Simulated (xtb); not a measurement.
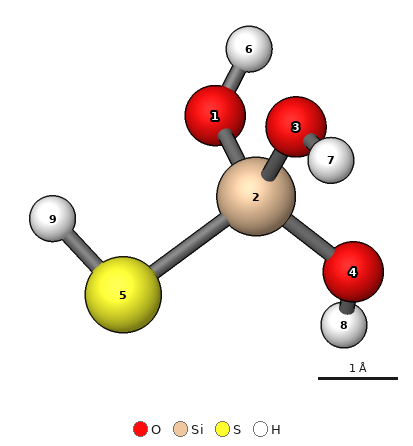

Fig. 1: The structure (ball-and-stick view, seen on its broad side; atoms are numbered from 1 in the order of the input). Bond lengths as drawn: H–O 0.95 Å, H–S 1.32 Å, O–Si 1.62 Å and S–Si 2.15 Å.

Run report: SiH₄SO₃, frequency calculation (part 1 of 2)

System: SiH₄SO₃.
Method: GFN2-xTB (xtb 6.7.1 later snapshot).

The geometry was optimised with GFN2-xTB.

**The input (coord)**
```
$coord
     -2.118912109020      1.878633432274     -0.935319945384  o
     -0.069220667945     -0.213274490425     -0.064912092381  si
      1.787605324851     -0.714335372370     -2.443567057231  o
     -1.215377357053     -2.933195096122      0.759291956875  o
      1.777740954480      1.401647661157      3.161795265418  s
     -2.690006241144      1.907111604972     -2.644482738801  h
      3.001981127058     -2.042094742054     -2.363896203817  h
     -2.214154305702     -3.093368282445      2.249322108881  h
      1.907584036503      3.721191992829      2.249435492448  h
$end
```

**File detailed.inp**
```
$hess
   step=0.01
$end
```

Run on 1 thread of Arm Neoverse N1, 98 GiB of memory available, shared host.

Launched with:
```bash
xtb --gfn2 --input detailed.inp --hess -P 1 -- coord > xtb.out 2> xtb.err
```

**Log**
```
* xtb version 6.7.1
   ID    Z sym.   atoms
    1    8 o      1, 3, 4
    2   14 si     2
    3   16 s      5
    4    1 h      6-9

           -------------------------------------------------
          |                Calculation Setup                |
           -------------------------------------------------

          program call               : xtb --gfn2 --input detailed.inp --hess -P 1 -- coord
          coordinate file            : coord
          omp threads                :                     1

           -------------------------------------------------
          |                 G F N 2 - x T B                 |
           -------------------------------------------------

      * Hamiltonian:
        H0-scaling (s, p, d)           1.850000    2.230000    2.230000
        zeta-weighting                 0.500000
      * Dispersion:
        s8                             2.700000
        a1                             0.520000
        a2                             5.000000
        s9                             5.000000
      * Repulsion:
        kExp                           1.500000    1.000000
        rExp                           1.000000
      * Coulomb:
        alpha                          2.000000
        third order                    shell-resolved
        anisotropic                    true
        a3                             3.000000
        a5                             4.000000
        cn-shift                       1.200000
        cn-exp                         4.000000
        max-rad                        5.000000

          ...................................................
          :                      SETUP                      :
          :.................................................:
          :  # basis functions                  36          :
          :  # atomic orbitals                  34          :
          :  # shells                           16          :
          :  # electrons                        32          :
          :  max. iterations                   250          :
          :  Hamiltonian                  GFN2-xTB          :
          :  restarted?                      false          :
          :  GBSA solvation                  false          :
          :  PC potential                    false          :
          :  electronic temp.          300.0000000     K    :
          :  accuracy                    1.0000000          :
          :  -> integral cutoff          0.2500000E+02      :
          :  -> integral neglect         0.1000000E-07      :
          :  -> SCF convergence          0.1000000E-05 Eh   :
          :  -> wf. convergence          0.1000000E-03 e    :
          :  Broyden damping             0.4000000          :
          :  net charge                          0          :
          :  unpaired electrons                  0          :
          ...................................................

 iter      E             dE          RMSdq      gap      omega  full diag
   1    -19.4401175 -0.194401E+02  0.716E+00    6.39       0.0  T
   2    -19.4829767 -0.428592E-01  0.361E+00    5.85       1.0  T
   3    -19.4813997  0.157698E-02  0.137E+00    5.65       1.0  T
   4    -19.4883532 -0.695345E-02  0.723E-01    5.46       1.0  T
   5    -19.4899118 -0.155867E-02  0.368E-01    5.58       1.0  T
   6    -19.4909451 -0.103328E-02  0.675E-02    5.53       1.0  T
   7    -19.4909404  0.470877E-05  0.395E-02    5.54       1.0  T
   8    -19.4909506 -0.102290E-04  0.121E-02    5.54       2.8  T
   9    -19.4909515 -0.835979E-06  0.754E-03    5.54       4.4  T
  10    -19.4909518 -0.360187E-06  0.654E-04    5.54      51.0  T
  11    -19.4909518  0.749780E-08  0.106E-03    5.54      31.4  T
  12    -19.4909518 -0.872772E-08  0.244E-04    5.54     136.8  T

   *** convergence criteria satisfied after 12 iterations ***

         #    Occupation            Energy/Eh            Energy/eV
      -------------------------------------------------------------
         1        2.0000           -0.8181701             -22.2635
       ...           ...                  ...                  ...
        10        2.0000           -0.5037734             -13.7084
        11        2.0000           -0.4896243             -13.3234
        12        2.0000           -0.4865930             -13.2409
        13        2.0000           -0.4771307             -12.9834
        14        2.0000           -0.4722271             -12.8500
        15        2.0000           -0.4177903             -11.3687
        16        2.0000           -0.3708269             -10.0907 (HOMO)
        17                         -0.1673726              -4.5544 (LUMO)
        18                         -0.1103487              -3.0027
        19                         -0.1071165              -2.9148
        20                         -0.0868436              -2.3631
        21                         -0.0322398              -0.8773
       ...                                ...                  ...
        34                          0.8414653              22.8974
      -------------------------------------------------------------
                  HL-Gap            0.2034543 Eh            5.5363 eV
             Fermi-level           -0.2690997 Eh           -7.3226 eV

 SCC (total)                   0 d,  0 h,  0 min,  0.010 sec
 SCC setup                      ...        0 min,  0.000 sec (  1.063%)
 Dispersion                     ...        0 min,  0.000 sec (  0.435%)
 classical contributions        ...        0 min,  0.000 sec (  0.096%)
 integral evaluation            ...        0 min,  0.001 sec ( 12.992%)
 iterations                     ...        0 min,  0.006 sec ( 59.450%)
 molecular gradient             ...        0 min,  0.002 sec ( 24.509%)
 printout                       ...        0 min,  0.000 sec (  1.290%)

         :::::::::::::::::::::::::::::::::::::::::::::::::::::
         ::                     SUMMARY                     ::
         :::::::::::::::::::::::::::::::::::::::::::::::::::::
         :: total energy             -19.376374197462 Eh    ::
         :: gradient norm              0.000086652989 Eh/a0 ::
         :: HOMO-LUMO gap              5.536272152487 eV    ::
         ::.................................................::
         :: SCC energy               -19.490944994169 Eh    ::
         :: -> isotropic ES            0.096045872327 Eh    ::
         :: -> anisotropic ES         -0.003777905649 Eh    ::
         :: -> anisotropic XC          0.000506176381 Eh    ::
         :: -> dispersion             -0.005717692662 Eh    ::
         :: repulsion energy           0.114570796708 Eh    ::
         :: add. restraining           0.000000000000 Eh    ::
         :: total charge              -0.000000000000 e     ::
         :::::::::::::::::::::::::::::::::::::::::::::::::::::

           -------------------------------------------------
          |                Numerical Hessian                |
           -------------------------------------------------
step length          :   0.01000
SCC accuracy         :   0.30000
Hessian scale factor :   1.00000
frozen atoms in %    :   0.00000    0
RMS gradient         :   0.00009
estimated CPU  time      0.01 min

writing file <hessian>, containing the non-mass-weighted Hessian matrix in atomic units (Eₕ/Bohr²).

 projected vibrational frequencies (cm⁻¹)
eigval :       -0.00    -0.00    -0.00     0.00     0.00     0.00
eigval :      115.71   151.54   167.28   212.17   260.83   269.11
eigval :      280.99   308.01   328.83   507.94   718.54   801.70
eigval :      824.18   835.40   856.06   952.55   975.26  2500.64
eigval :     3662.00  3683.94  3685.23
           -------------------------------------------------
          |                Property Printout                |
           -------------------------------------------------

    * Orbital Energies and Occupations

         #    Occupation            Energy/Eh            Energy/eV
      -------------------------------------------------------------
         1        2.0000           -0.8181720             -22.2636
       ...           ...                  ...                  ...
         4        2.0000           -0.6938663             -18.8811
         5        2.0000           -0.6387953             -17.3825
         6        2.0000           -0.5883546             -16.0099
         7        2.0000           -0.5841685             -15.8960
         8        2.0000           -0.5342664             -14.5381
         9        2.0000           -0.5180642             -14.0972
        10        2.0000           -0.5037737             -13.7084
        11        2.0000           -0.4896245             -13.3234
        12        2.0000           -0.4865930             -13.2409
        13        2.0000           -0.4771303             -12.9834
        14        2.0000           -0.4722268             -12.8499
        15        2.0000           -0.4177905             -11.3687
        16        2.0000           -0.3708262             -10.0907 (HOMO)
        17                         -0.1673730              -4.5545 (LUMO)
        18                         -0.1103515              -3.0028
        19                         -0.1071185              -2.9148
        20                         -0.0868458              -2.3632
        21                         -0.0322412              -0.8773
        22                          0.0049397               0.1344
        23                          0.0227770               0.6198
        24                          0.0366878               0.9983
        25                          0.0915168               2.4903
        26                          0.1197383               3.2582
        27                          0.1295113               3.5242
       ...                                ...                  ...
        34                          0.8414624              22.8974
      -------------------------------------------------------------
                  HL-Gap            0.2034532 Eh            5.5362 eV
             Fermi-level           -0.2690996 Eh           -7.3226 eV

     #   Z          covCN         q      C6AA      α(0)
     1   8          1.576    -0.465    22.207     6.359
     2  14          3.199     0.667   133.985    24.336
     3   8          1.576    -0.464    22.184     6.356
     4   8          1.576    -0.470    22.315     6.374
     5  16          1.799    -0.390   158.236    21.173
     6   1          0.811     0.317     0.670     1.285
     7   1          0.811     0.321     0.659     1.275
     8   1          0.810     0.320     0.664     1.279
     9   1          0.923     0.164     1.301     1.784

 Mol. C6AA /au·bohr⁶  :       1705.550766
 Mol. C8AA /au·bohr⁸  :      66766.883054
 Mol. α(0) /au        :         70.220618

Wiberg/Mayer (AO) data.
largest (>0.10) Wiberg bond orders for each atom

 ---------------------------------------------------------------------------
     #   Z sym  total        # sym  WBO       # sym  WBO       # sym  WBO
```
